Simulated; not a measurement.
# YSb (model cell, started as CsCl type): from the cell to its phonons, part 2 of 2

How does YSb (model cell, started as CsCl type) vibrate, and is this structure a minimum?

DFT PBE, scalar-relativistic, plane waves, PAW.

So far. Step 3 (Tight relaxation): The forces vanish by symmetry and the pressure is 0.010 GPa, within the tolerances set. The cell now holds 27.48 Å³/atom. Step 4 (Linear response at the zone centre): Before it was imposed, the acoustic sum rule was missed by 2.6e-5 eV/Å². Small misses are needed for a sound result but don't prove that mesh and cutoff are converged. The lowest optical mode is real, 96.3 cm⁻¹. The relaxed cell has a = 3.802 Å (conventional setting).

The structure was built from a prototype and need not be the compound's stable phase.

### Step 5. Phonons on a q mesh

Stability and thermal properties need the whole zone. Linear response on a 4×4×4 q mesh gives force constants as far as a supercell of that size would.

Input file input.yaml:

```yaml
crystal:
  lattice:
    - [3.8018318259, 0.0, 0.0]
    - [0.0, 3.8018318259, 0.0]
    - [0.0, 0.0, 3.8018318259]
  atoms:
    - { symbol: "Y", position: [0.0, 0.0, 0.0] }
    - { symbol: Sb, position: [0.5, 0.5, 0.5] }
kpoints:
  mp_grid: { grid: [12, 12, 12] }
hamiltonian:
  xc: pbe
scf:
  occupations: { method: methfessel_paxton, width: 0.2 }
output:
  eigenvalues: true
phonons:
  method: dfpt
  qmesh: [4, 4, 4]
  temperatures: { t_max: 1000, t_step: 50 }
  qpath:
    path:
      - [[0.0, 0.0, 0.0], [0.0, 0.5, 0.0], [0.5, 0.5, 0.0], [0.0, 0.0, 0.0], [0.5, 0.5, 0.5], [0.0, 0.5, 0.0]]
      - [[0.5, 0.5, 0.5], [0.5, 0.5, 0.0]]
    npoints: 10
```

Command:

```console
dft run input.yaml --threads 4 --pin off --max-ram 7168MiB --backend cpu --events-out ev --progress --plain --runs-dir out
```

Numbers of over 12 decimals in the logs are rounded to 6 here.

Log:

```text
[...]
Crystal: 2 atoms, lattice volume = 54.951 Å³
Basis set: ecut = 420 eV, 1045 PW (Γ), exchange–correlation on 54×54×54 points (8 copies of the dense FFT grid, shifted against one another)
Bands: 17, of which v1, the nominal top of the filled ones, is band 13 counted from 1 (12 counted from 0)
Symmetry: 48 space group operations
k-points: 84 of 1728
[...]
SCF iter   1: F=—  HF=-10334.828415 eV  |F-HF|=—  |Δ(HF+E_count)|=         —  Δρ=5.73e-3  dr2=3.91e-2  ethr=1.77e-3  ⟨swp⟩=5.2  Hψ=6718  notcnv=0
[...]
SCF iter   9: F=-10334.820017 eV  HF=-10334.820017 eV  |F-HF|=0.00e0  |Δ(HF+E_count)|=  2.00e-11  S|Δr|=    0.00e0  Δρ=3.94e-8  dr2=5.35e-13  ethr=1.00e-12  ⟨swp⟩=5.4  Hψ=5708  notcnv=0
SCF 1 converged in 9 iterations: F = -10334.820017 eV  dr2 = 5.35e-13
[...]
SCF iter   5: F=-10334.820017 eV  HF=-10334.820017 eV  |F-HF|=5.46e-12  |Δ(HF+E_count)|=  1.82e-12  S|Δr|=    0.00e0  Δρ=1.17e-7  dr2=3.13e-12  ethr=1.00e-12  ⟨swp⟩=2.4  Hψ=3078  notcnv=0
SCF 2 converged in 5 iterations: F = -10334.820017 eV  dr2 = 3.13e-12
phonons: the bands overlap, so this run is a metal and interpolates without the dipole-dipole term. If the crystal is really an insulator or semiconductor, its LO-TO splitting is missing
NSCF: frozen V_eff on 84 k-points
[...]
DFPT response loops at q = (0, 0, 0) (fractional): preconditioner auto → Kerker (q_TF=auto, 2.408 Å⁻¹) (partly filled bands, converged f_vac=0.000); β = 1.00, the filter's whole step (`scf.mixing.beta` (0.50) is not read by the response loops under this deck's `scf.mixing.preconditioner`; to damp them name `kerker` or `kerker_dos`, under which they read `scf.mixing.beta`, and type it under 1.00, their step now; both keys bind the ground state too); Broyden in place of MSR1
[...]
SCF converged after 9 iterations
[...]
Free energy (F): -10334.820017 eV
[...]
Internal energy: -10334.821375 eV  (E = F + TS)
E sigma→0 (E₀):  -10334.820357 eV
Entropy (-TS):   0.001358 eV (0.679 meV/atom)
Fermi energy:    11.540290 eV
[...]
--- Band table (eV; the first three rows and the last of 84) ---
  k-point 0: bands = [... 9 lower, 0.9718, 10.8849, 10.8849, 11.8850, 11.8850, 11.8850, 14.5900, 14.5900]
  k-point 1: bands = [... 9 lower, 1.0404, 10.4089, 10.9236, 11.7874, 11.7874, 12.0149, 14.6020, 14.7286]
  k-point 2: bands = [... 9 lower, 1.2391, 9.4045, 11.0345, 11.5517, 11.5517, 12.4160, 14.6354, 15.0992]
  k-point 83: bands = [... 9 lower, 4.0945, 7.7583, 7.7583, 7.7583, 14.3159, 14.3159, 14.3159, 16.0506]
--- Phonons (Γ-DFPT): 2 representative perturbations + reference (Σ response iterations 6) ---
  ASR residual: 1.262e-5 → 0.000e0 eV/Å²; symmetrization residual: 2.291e-5 eV/Å²
  ASR residual per site (eV/Å²): 2.25e-6 1.26e-5
  Γ frequencies (cm⁻¹): 0.00 0.00 0.00 96.28 96.28 96.28
--- Phonons (arbitrary-q DFPT): 10 irreducible q on the 4×4×4 mesh ---
  q = [0.0000, 0.0000, 0.0000] (star 1, of the zone-centre solve; hermiticity 2.62e-5, symmetrization 5.22e-12): -0.00 -0.00 0.00 96.28 96.28 96.28
  q = [0.0000, 0.0000, 0.2500] (star 6, 4 solved perturbations in 1848 linear systems a pass and spin channel, the states on 588 of 1728 k-point pairs; hermiticity 2.91e-5, symmetrization 2.15e-12): -50.06 -50.06 79.77 80.21 80.21 113.45
[...]
q = [0.0000, 0.2500, -0.5000] (star 12, 6 solved perturbations on 588 of 1728 k-point pairs; hermiticity 6.19e-6, symmetrization 1.95e-13): -43.92 53.73 69.68 71.07 118.28 135.95
[...]
sum rule: each row above includes the acoustic sum rule's correction from the zone centre's row sums; it moved no ω² by more than (0.17 cm⁻¹)²
  mesh force constants: q→R imaginary residual 3.19e-18; ASR residual 1.262e-5 → 0.000e0 eV/Å²; symmetrization residual 1.332e-15 eV/Å²
  interpolated dispersion: 62 rows × 6 modes
  density of states and harmonic sums: on the 16×16×16 q-mesh, interpolated from the force constants of a 4×4×4 supercell (no non-analytic term)
  largest difference from the sums on the solved wave vectors: F 8.26e-3 eV, S 1.62e-5 and C_V 4.98e-6 eV/K
  zero-point energy: 0.028259 eV/cell   skipped modes (ω ≤ 0): 148, of them read as no rigid motion or as one in doubt: 145 (8.540e-1 modes/cell left out, lowest -80.13 cm⁻¹)   left out of the sums: 1.42e-1 of the cell's modes: C_V's classical limit lies that fraction below 3 k_B per atom; for a crystal, a wire or a layer, F and S can be off by more, and a phonons.interpolated_qmesh denser along its periods is the remedy for the sampling
```

The job ended after 7.2 min (4 threads of Arm Neoverse V1, shared host; peak memory 2.3 GiB).

Numbers from this step:

| Item | Value |
| --- | --- |
| sum-rule residual before enforcement | 1.26e-5 eV/Å² |
| lowest frequency on the path | -80.13 cm⁻¹ |
| highest frequency on the path or at a solved wavevector | 141.7 cm⁻¹ |
| lowest mode on the q mesh (acoustic modes at Γ apart) | -80.13 cm⁻¹ |

Frequencies (cm⁻¹) solved at each irreducible wavevector; negative means imaginary. Frequencies by wavevector, by row:

```tsv
q in reciprocal lattice units	star	mode 1	mode 2	mode 3	mode 4	mode 5	mode 6
0 0 0	1	0	0	0	96.3	96.3	96.3
0 0 0.25	6	-50.1	-50.1	79.8	80.2	80.2	113.5
0 0 -0.5	3	-72.9	-72.9	59.2	59.2	113.2	120.2
0 0.25 0.25	12	-51	56.6	76.3	79.1	92.3	127.8
0 0.25 -0.5	12	-43.9	53.7	69.7	71.1	118.3	135.9
0 -0.5 -0.5	3	-80.1	-45.4	59	59	141.3	141.3
0.25 0.25 0.25	8	53	53	76.4	100.4	112.3	112.3
0.25 0.25 -0.5	12	59.9	67.8	73.5	85	119.3	135.7
0.25 -0.5 -0.5	6	73.1	77.7	77.7	85.3	132.7	132.7
-0.5 -0.5 -0.5	1	93.5	93.5	93.5	114.4	114.4	114.4
```

Interpolated from a 4×4×4 q mesh. The phonon branches at the labelled points (cm⁻¹):

```tsv
point	branch 1	branch 2	branch 3	branch 4	branch 5	branch 6
Γ	0	0	0	96	96	96
X	-73	-73	59	59	113	120
M	-80	-45	59	59	141	141
Γ	0	0	0	96	96	96
R	94	94	94	114	114	114
X	-73	-73	59	59	113	120
jump to R	94	94	94	114	114	114
M	-80	-45	59	59	141	141
```

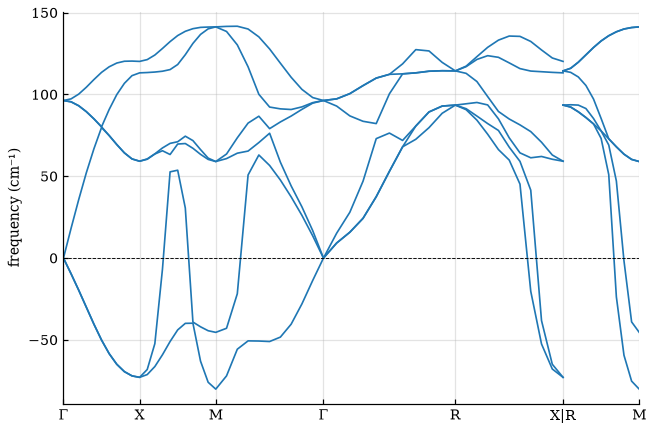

Phonon branches along the path.

The phonon density of states has structure finer than the step of the table below, so its rows give means over 10 cm⁻¹, whole bins alone (the curve runs from -81 to 143 cm⁻¹). Peaks (cm⁻¹: height): -47.0: 0.0273, 73.0: 0.113, 83.0: 0.0760, 129.0: 0.0628.

Tetrahedra on a 16×16×16 mesh, mean over bins of 2 cm-1. Interpolated from a 4×4×4 q mesh. Table of phonon density of states by wavenumber; means over each step:

```tsv
wavenumber (cm⁻¹)	phonon density of states (1/cm⁻¹/cell)
-70	0.00268
-60	0.00877
-50	0.0208
-40	0.0189
-30	0.0129
-20	0.00869
-10	0.00721
0	0.00687
10	0.00681
20	0.00782
30	0.00880
40	0.0137
50	0.0241
60	0.0432
70	0.0928
80	0.0671
90	0.0507
100	0.0294
110	0.0329
120	0.0476
130	0.0606
```

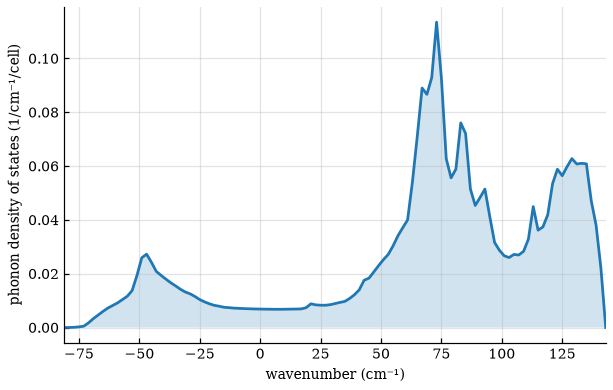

Phonon density of states, plotted against wavenumber.

The partial phonon density of states has structure finer than the step of the table below, so its rows give means over 10 cm⁻¹, whole bins alone (the curve runs from -86.4 to 156 cm⁻¹). Peaks (cm⁻¹: height): Sb -14.8: 0.00776, 73.6: 0.0644, 113.3: 0.0260; Y -43.8: 0.0216, 46.2: 0.0167, 73.6: 0.0358, 131.6: 0.0467.

Phonopy on the run's constants, 15x15x15 mesh, Gaussian sigma 2.0 cm-1. Interpolated from a 4×4×4 q mesh. Table of partial phonon density of states by wavenumber; means over each step; values in 1/cm⁻¹/cell:

```tsv
wavenumber (cm⁻¹)	Sb	Y
-80	2.6e-4	5.5e-5
-70	8.5e-4	0.00244
-60	0.00183	0.00848
-50	0.00522	0.0156
-40	0.00444	0.0137
-30	0.00295	0.0113
-20	0.00430	0.00814
-10	0.00248	0.00379
0	2.7e-4	3.7e-4
10	0.00130	0.00230
20	0.00376	0.00541
30	0.00171	0.00373
40	0.00559	0.00893
50	0.0143	0.0125
60	0.0321	0.0163
70	0.0585	0.0271
80	0.0487	0.0212
90	0.0356	0.0148
100	0.0181	0.0126
110	0.0194	0.0141
120	0.0184	0.0289
130	0.0139	0.0445
140	0.00609	0.0236
150	4.2e-5	1.5e-4
```

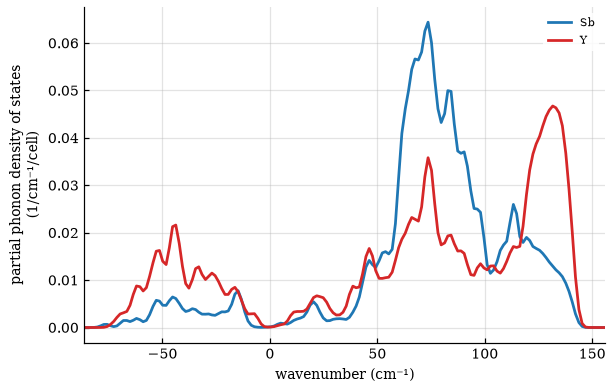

Partial phonon density of states, plotted against wavenumber.

Second derivatives of the energy by pair, one row for each kind of neighbour of each atom listed. Each entry sums the pair over the periodic images of the supercell that the q mesh stands for, and in a polar crystal it holds the long-range dipole part too. Force constants by pair, by row:

```tsv
atom	neighbour	distance (Å)	third of the trace (eV/Å²)	along the pair's line (eV/Å²)
Y1	itself	0	2.516	–
Y1	Sb	3.292	-0.2939	-0.9025
Y1	Y	3.802	-0.3671	-1.383
Y1	Y	5.377	0.0397	0.0192
Y1	Sb	6.305	0.029	0.0252
Y1	Y	6.585	0.0998	0.3114
Sb2	itself	0	3.055	–
Sb2	Y	3.292	-0.2939	-0.9025
Sb2	Sb	3.802	-0.0736	-0.7624
Sb2	Sb	5.377	0.0198	0.0598
Sb2	Y	6.305	0.029	0.0252
Sb2	Sb	6.585	-0.1214	-0.1843
```

Symmetry leaves 10 wavevectors to solve. The lowest mode among them, the acoustic zeros apart, lies at q = (0, -0.5, -0.5) and is imaginary, 80.1i cm⁻¹, so the energy falls along it.

### Step 6. Another isotope

An isotope changes the mass and not the force constants, so no new electronic calculation is needed; the shifts show which modes move this element.

The same force constants with the mass of Sb changed from 121.760 to 122.904 u (phonopy, no LO-TO term). Both lists are sorted by frequency; levels can cross, so a row need not hold one and the same mode. Modes under 3 cm⁻¹ are left out. Isotope shifts, by row:

```tsv
q	rank	natural mass (cm⁻¹)	changed mass (cm⁻¹)
0 0 0	4	96.28	96.09
0 0 0	5	96.28	96.09
0 0 0	6	96.28	96.09
0 0 0.25	1	-50.06	-50
0 0 0.25	2	-50.06	-50
0 0 0.25	3	79.77	79.58
0 0 0.25	4	80.21	79.93
0 0 0.25	5	80.21	79.93
0 0 0.25	6	113.5	113.2
0 0 -0.5	1	-72.88	-72.88
0 0 -0.5	2	-72.88	-72.88
0 0 -0.5	3	59.19	58.91
0 0 -0.5	4	59.19	58.91
0 0 -0.5	5	113.2	112.7
0 0 -0.5	6	120.2	120.2
0 0.25 0.25	1	-51.04	-50.97
0 0.25 0.25	2	56.64	56.48
0 0.25 0.25	3	76.34	76.33
0 0.25 0.25	4	79.07	78.81
0 0.25 0.25	5	92.32	91.9
0 0.25 0.25	6	127.8	127.6
```

A mode of this element alone would shift by -0.47 %. The highest zone-centre frequency without the field goes from 96.3 to 96.1 cm⁻¹ (-0.2 %). The product of the frequency ratios over all optical modes at Γ is 0.994; the product rule, (m/m′)^(3k/2) (M′/M)^(3/2) with k = 1 such atoms and M the mass of the cell, gives 0.994.

### Step 7. What came out

```
space group after relaxation (within 0.01 Å)            : Pm-3m
volume per atom                                         : 27.5 Å³
electronic character                                    : no gap on this mesh
highest optical mode at the zone centre (no LO-TO term) : 96.3 cm⁻¹
lowest optical zone-centre mode                         : 96.3 cm⁻¹
lowest mode on the q mesh (acoustic modes at Γ apart)   : -80.1 cm⁻¹
highest frequency on the path or at a solved wavevector : 142 cm⁻¹
imaginary modes on the 4×4×4 q mesh                     : yes
```

What this shows: Modes are clearly imaginary (beyond 10i cm⁻¹) at 5 of the 10 irreducible wavevectors, most at q = (0, -0.5, -0.5) (80.1i cm⁻¹), so this structure is not a minimum of the energy. The optical modes at Γ form one degenerate level at 96 cm⁻¹. With no gap, or one that is small against the smearing, the frequencies hang on the k mesh and the smearing, most of all near Kohn anomalies. Spin-orbit coupling is left out, which can matter for the heavy elements here. A phonon run warned that its eigensolver left some bands unconverged in a pass. The starting cell was built on a prototype and not taken from a measurement, so the phase need not exist. These are harmonic frequencies at zero temperature: anharmonic shifts, linewidths and thermal expansion are left out.

[Logs are printed without paths, hosts, clocks, repeated set-up lines and the standing remarks that a program may print on its own settings, such as how far it seeks lower states.]

[Hosts, paths, dates, database ids (printed as entryN), source tags and the programs' standing remarks are cut or masked in the printed files.]
